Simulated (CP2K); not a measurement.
# One shape, several levels: C3H6O2 (methyl acetate)

We compute a comparison of 3 runs (HF/3-21G, AM1, PM6) of C3H6O2 (methyl acetate). 

The results are computed with CP2K 2026.2.

4 further runs of the same task are left out: 3 that didn't finish, 1 set aside as unsound or not needed.

### Step 1. The system as given

C3H6O2 has 11 atoms, charge 0, and is taken as a singlet. SMILES: `COC(C)=O`. The C1–H6 distance was set to 1.964 Å, away from the relaxed value. At this shape a bond of the SMILES string is far longer than usual.

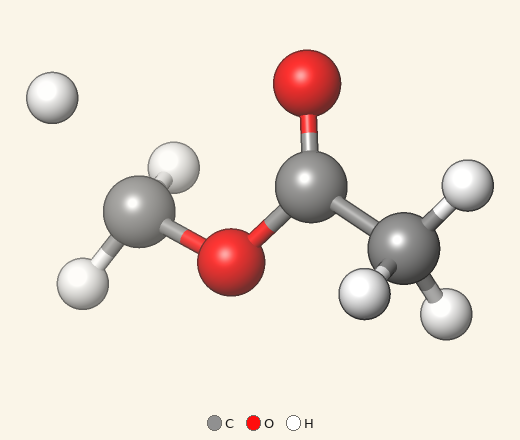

The structure, seen from a chosen angle (carbon grey, oxygen red, hydrogen white).

### Step 2. The energy at HF/3-21G (run 1)

The input, molecule.xyz:

```xyz
11

C     -1.866123     0.414695     0.066136
O     -1.070223    -0.747705    -0.138064
C      0.099877    -0.537205    -0.758964
C      0.859277    -1.817305    -0.923864
O      0.466977     0.546495    -1.124164
H     -0.908700     1.724200     1.172600
H     -2.118523     0.880595    -0.887464
H     -2.766223     0.073995     0.573036
H      1.051477    -2.263305     0.053736
H      1.798077    -1.619605    -1.434564
H      0.264277    -2.531805    -1.495664
```

The input, mol.inp:

```
&GLOBAL
 PROJECT mol
 RUN_TYPE ENERGY
 PRINT_LEVEL MEDIUM
&END GLOBAL
&FORCE_EVAL
 METHOD Quickstep
 &DFT
  BASIS_SET_FILE_NAME ./3_21g.basis
  POTENTIAL_FILE_NAME POTENTIAL
  &QS
   METHOD GAPW
   EPS_DEFAULT 1.0E-10
  &END QS
  # real-space grids
  &MGRID
   CUTOFF 280
   REL_CUTOFF 50
   NGRIDS 4
  &END MGRID
  # cluster boundary conditions
  &POISSON
   PERIODIC NONE
   POISSON_SOLVER MULTIPOLE
  &END POISSON
  # SCF settings
  &SCF
   SCF_GUESS ATOMIC
   EPS_SCF 1.0E-07
   MAX_SCF 80
   ADDED_MOS 5
   &DIAGONALIZATION
    ALGORITHM STANDARD
   &END DIAGONALIZATION
   &MIXING
    METHOD DIRECT_P_MIXING
    ALPHA 0.4
   &END MIXING
  &END SCF
  &XC
   &XC_FUNCTIONAL NONE
   &END XC_FUNCTIONAL
   &HF
    FRACTION 1
    &SCREENING
     EPS_SCHWARZ 1.0E-10
    &END SCREENING
    &MEMORY
     MAX_MEMORY 1050
    &END MEMORY
   &END HF
  &END XC
  &PRINT
   &MOMENTS
    PERIODIC F
    REFERENCE COM
    MAX_MOMENT 1
   &END MOMENTS
   &MO ON
    ENERGIES T
    OCCUPATION_NUMBERS T
    NDIGITS 6
    &EACH
     QS_SCF 0
    &END EACH
    ADD_LAST NUMERIC
   &END MO
   &LOWDIN ON
   &END LOWDIN
   &HIRSHFELD OFF
   &END HIRSHFELD
  &END PRINT
 &END DFT
 &SUBSYS
  &CELL
   ABC 11.6 11.3 9.7
   PERIODIC NONE
  &END CELL
  &TOPOLOGY
   COORD_FILE_NAME molecule.xyz
   COORD_FILE_FORMAT XYZ
   &CENTER_COORDINATES
   &END CENTER_COORDINATES
  &END TOPOLOGY
  &KIND C
   BASIS_SET 3-21G
   POTENTIAL ALL
   LEBEDEV_GRID 194
   RADIAL_GRID 100
  &END KIND
  &KIND O
   BASIS_SET 3-21G
   POTENTIAL ALL
   LEBEDEV_GRID 194
   RADIAL_GRID 100
  &END KIND
  &KIND H
   BASIS_SET 3-21G
   POTENTIAL ALL
   LEBEDEV_GRID 194
   RADIAL_GRID 100
  &END KIND
 &END SUBSYS
&END FORCE_EVAL
```

Started as:

```sh
$ OMP_NUM_THREADS=1 cp2k.psmp mol.inp > mol.out
```

The log of the run:

```text
CP2K| version string:                                       CP2K version 2026.2
[...]
 GLOBAL| Method name                                                        CP2K
[...]
 GLOBAL| Run type                                                         ENERGY
[...]
 DFT| Spin restricted Kohn-Sham (RKS) calculation                            RKS
 DFT| Multiplicity                                                             1
[...]
 DFT| Charge                                                                   0
[...]
 QS| Method:                                                                GAPW
[...]
 QS| Density cutoff [a.u.]:                                                140.0
[...]
 QS| Relative density cutoff [a.u.]:                                        25.0
[...]
                             - Atoms:                                         11
[...]
                             - Spherical basis functions:                     57
[...]
 Number of electrons:                                                         40
[...]
     1 P_Mix/Diag. 0.40E+00    0.8     0.89100633      -266.4909318442 -2.66E+02
[...]
    19 DIIS/Diag.  0.29E-06    0.3     0.00000010      -265.2007652560 -1.02E-12
  *** SCF run converged in    19 steps ***
[...]
  Overlap energy of the core charge distribution:               0.00000698663090
  Self energy of the core charge distribution:               -241.62132406610706
  Core Hamiltonian energy:                                    -31.20627403594645
  Hartree energy:                                              80.09018333757656
  Exchange-correlation energy:                                  0.00000000000000
  Hartree-Fock Exchange energy:                               -33.84801883979975
[...]
                     Mulliken Population Analysis
 #  Atom  Element  Kind  Atomic population                           Net charge
       1     C        1          6.093848                             -0.093848
       2     O        2          8.697874                             -0.697874
       3     C        1          5.133009                              0.866991
       4     C        1          6.670576                             -0.670576
       5     O        2          8.591456                             -0.591456
       6     H        3          1.029790                             -0.029790
       7     H        3          0.764121                              0.235879
       8     H        3          0.767195                              0.232805
       9     H        3          0.747997                              0.252003
      10     H        3          0.751490                              0.248510
      11     H        3          0.752645                              0.247355
 # Total charge                             40.000000                  0.000000
[...]
  Dipole moment [Debye]
    X= -0.1188499E+01 Y= -0.2054318E+01 Z= -0.5996245E-01  Total=      2.3740995
 ENERGY| Total FORCE_EVAL ( QS ) energy [hartree]           -265.200765256003137
[...]
```

Wall time 7.5 s (1 thread of Arm Neoverse V1, shared host); peak memory 0.62 GiB.

### Step 3. The energy at AM1 (run 2)

The input, gas.inp:

```
&GLOBAL
   PROJECT_NAME gas
   RUN_TYPE ENERGY
   PRINT_LEVEL MEDIUM
&END GLOBAL

&FORCE_EVAL
   METHOD QS
   &DFT
      &QS
         METHOD AM1
         EPS_DEFAULT 1.0E-10
         &SE
            &COULOMB
               CUTOFF [angstrom] 50
               RC_RANGE [angstrom] 0
            &END COULOMB
            &EXCHANGE
               CUTOFF [angstrom] 50
               RC_RANGE [angstrom] 0
            &END EXCHANGE
         &END SE
      &END QS
      &POISSON
         PERIODIC NONE
         POISSON_SOLVER ANALYTIC
      &END POISSON
      &SCF
         SCF_GUESS ATOMIC
         EPS_SCF 1.0E-07
         MAX_SCF 150
         ADDED_MOS 8
         &DIAGONALIZATION
            ALGORITHM STANDARD
         &END DIAGONALIZATION
         &MIXING
            METHOD DIRECT_P_MIXING
            ALPHA 0.4
         &END MIXING
      &END SCF
      &PRINT
         &MOMENTS
            PERIODIC F
            REFERENCE COM
            MAX_MOMENT 1
         &END MOMENTS
         &MO ON
            ENERGIES T
            OCCUPATION_NUMBERS T
            NDIGITS 6
            &EACH
               QS_SCF 0
            &END EACH
            ADD_LAST NUMERIC
         &END MO
         &HIRSHFELD OFF
         &END HIRSHFELD
      &END PRINT
   &END DFT
   &SUBSYS
      &CELL
         ABC 16.6 16.3 14.7
         PERIODIC NONE
      &END CELL
      &COORD
         UNIT bohr
         C     -3.5264614     0.7836600     0.1249789
         O     -2.0224284    -1.4129577    -0.2609031
         C      0.1887402    -1.0151703    -1.4342341
         C      1.6237982    -3.4342087    -1.7458499
         O      0.8824586     1.0327259    -2.1243621
         H     -1.7171941     3.2582658     2.2158929
         H     -4.0034283     1.6640834    -1.6770639
         H     -5.2274039     0.1398303     1.0828811
         H      1.9870036    -4.2770266     0.1015463
         H      3.3978731    -3.0606099    -2.7109331
         H      0.4994112    -4.7844181    -2.8263953
      &END COORD
      &TOPOLOGY
         &CENTER_COORDINATES
         &END CENTER_COORDINATES
      &END TOPOLOGY
   &END SUBSYS
&END FORCE_EVAL
```

Started as:

```sh
$ OMP_NUM_THREADS=1 cp2k.psmp gas.inp > gas.out
```

The log of the run:

```text
CP2K| version string:                                       CP2K version 2026.2
[...]
 GLOBAL| Method name                                                        CP2K
[...]
 GLOBAL| Run type                                                         ENERGY
[...]
                             - Atoms:                                         11
[...]
                             - Spherical basis functions:                     26
[...]
 Number of electrons:                                                         30
[...]
     1 P_Mix/Diag. 0.40E+00    0.0     0.75291781       -32.5544853064 -3.26E+01
[...]
    21 DIIS/Diag.  0.65E-07    0.0     0.00000008       -40.5692254643  7.82E-14
  *** SCF run converged in    21 steps ***
  Core-core repulsion energy [eV]:                           2377.11051238874325
  Core Hamiltonian energy [eV]:                             -1775.69749175964284
  Two-electron integral energy [eV]:                        -3410.71557500287463
  Electronic energy [eV]:                                   -3481.05527926108016
  Total energy [eV]:                                        -1103.94476687233691
  Atomic reference energy [eV]:                              1103.97804079898037
  Heat of formation [kcal/mol]:                                 0.76731503770741
[...]
 SE_DIPOLE| Moment [Debye]          0.66805895       1.38675563      -0.53885382
 SE_DIPOLE| Derivative [a.u.]       0.00000000       0.00000000       0.00000000
 ENERGY| Total FORCE_EVAL ( QS ) energy [hartree]            -40.569225464303358
[...]
```

It took 0.26 s on 1 thread of Arm Neoverse V1, shared host.

### Step 4. The energy at PM6 (run 3)

The input, run.inp:

```
&GLOBAL
  PROJECT run
  RUN_TYPE ENERGY
  PRINT_LEVEL MEDIUM
&END GLOBAL

&FORCE_EVAL
  METHOD QS
  &DFT
    &QS
      METHOD PM6
      EPS_DEFAULT 1.0E-10
      &SE
        &COULOMB
          CUTOFF [angstrom] 50
          RC_RANGE [angstrom] 0
        &END COULOMB
        &EXCHANGE
          CUTOFF [angstrom] 50
          RC_RANGE [angstrom] 0
        &END EXCHANGE
      &END SE
    &END QS
    # isolated system
    &POISSON
      PERIODIC NONE
      POISSON_SOLVER ANALYTIC
    &END POISSON
    # self-consistent field
    &SCF
      SCF_GUESS ATOMIC
      EPS_SCF 1.0E-07
      MAX_SCF 50
      &OT
        MINIMIZER CG
        PRECONDITIONER FULL_SINGLE_INVERSE
      &END OT
      &OUTER_SCF
        EPS_SCF 1.0E-07
        MAX_SCF 5
      &END OUTER_SCF
    &END SCF
    # extra output
    &PRINT
      &MOMENTS
        PERIODIC F
        REFERENCE COM
        MAX_MOMENT 1
      &END MOMENTS
      &MO_CUBES
        NLUMO 3
        NHOMO -1
        WRITE_CUBE F
      &END MO_CUBES
      &HIRSHFELD OFF
      &END HIRSHFELD
    &END PRINT
  &END DFT
  &SUBSYS
    # box in angstrom
    &CELL
      ABC 12.6 12.3 10.7
      PERIODIC NONE
    &END CELL
    &COORD
      C     -1.866123     0.414695     0.066136
      O     -1.070223    -0.747705    -0.138064
      C      0.099877    -0.537205    -0.758964
      C      0.859277    -1.817305    -0.923864
      O      0.466977     0.546495    -1.124164
      H     -0.908700     1.724200     1.172600
      H     -2.118523     0.880595    -0.887464
      H     -2.766223     0.073995     0.573036
      H      1.051477    -2.263305     0.053736
      H      1.798077    -1.619605    -1.434564
      H      0.264277    -2.531805    -1.495664
    &END COORD
    &TOPOLOGY
      &CENTER_COORDINATES
      &END CENTER_COORDINATES
    &END TOPOLOGY
  &END SUBSYS
&END FORCE_EVAL
```

Started as:

```sh
$ OMP_NUM_THREADS=1 cp2k.psmp run.inp > run.out
```

The log of the run:

```text
CP2K| version string:                                       CP2K version 2026.2
[...]
 GLOBAL| Method name                                                        CP2K
[...]
 GLOBAL| Run type                                                         ENERGY
[...]
                             - Atoms:                                         11
[...]
                             - Spherical basis functions:                     26
[...]
 Number of electrons:                                                         30
[...]
     1 OT CG       0.80E-01    0.0     0.28315616       -31.8835086183 -3.19E+01
[...]
    15 OT CG       0.28E+00    0.0     0.00000009       -37.7910712426 -2.71E-12
  *** SCF run converged in    15 steps ***
  Core-core repulsion energy [eV]:                           2347.10540783015495
  Core Hamiltonian energy [eV]:                             -1697.54246255603039
  Two-electron integral energy [eV]:                        -3355.82058241375807
  Electronic energy [eV]:                                   -3375.45275376290965
  Total energy [eV]:                                        -1028.34734593275448
  Atomic reference energy [eV]:                              1028.29398079898033
  Heat of formation [kcal/mol]:                                -1.23062931745959
[...]
 SE_DIPOLE| Moment [Debye]          0.62859977       0.98145685      -1.33976238
 SE_DIPOLE| Derivative [a.u.]       0.00000000       0.00000000       0.00000000
 *** WARNING in qs_scf_post_se.F:140 :: Printing of MO cube files not ***
 *** implemented for Semi-Empirical method.                           ***
 ENERGY| Total FORCE_EVAL ( QS ) energy [hartree]            -37.791071242596324
[...]
```

It took 0.92 s on 1 thread of Arm Neoverse V1, shared host.

### Step 5. The series

| run | level | scheme | iteration cap | energy (Eh) | dipole moment (D) | HOMO energy (eV) | LUMO energy (eV) | wall time |
| --- | --- | --- | --- | --- | --- | --- | --- | --- |
| 1 | HF/3-21G | GAPW | 80 | -265.200765 | 2.37 | -10.07 | 2.49 | 7.5 s |
| 2 | AM1 | – | 150 | -40.569225 | 1.63 | -9.59 | -0.05 | 0.26 s |
| 3 | PM6 | – | 50 | -37.791071 | 1.78 | – | – | 0.92 s |

### Step 6. Outcome

| quantity | value |
| --- | --- |
| run 3: total energy | -37.79107 Eh |
| run 3: dipole moment | 1.78 D |
| run 3: heat of formation | -1.2 kcal/mol |

In words: The dipole moment (its size) runs from 1.63 D (AM1) to 2.37 D (HF/3-21G). The two ends differ in method and basis and Hamiltonian. In runs 1, 2, 3 a closed-shell determinant meets a far-stretched bond, which it describes badly. Force-field and semi-empirical energies have zeros of their own, so their totals don't compare. All runs together took 8.7 s, the longest 7.5 s.
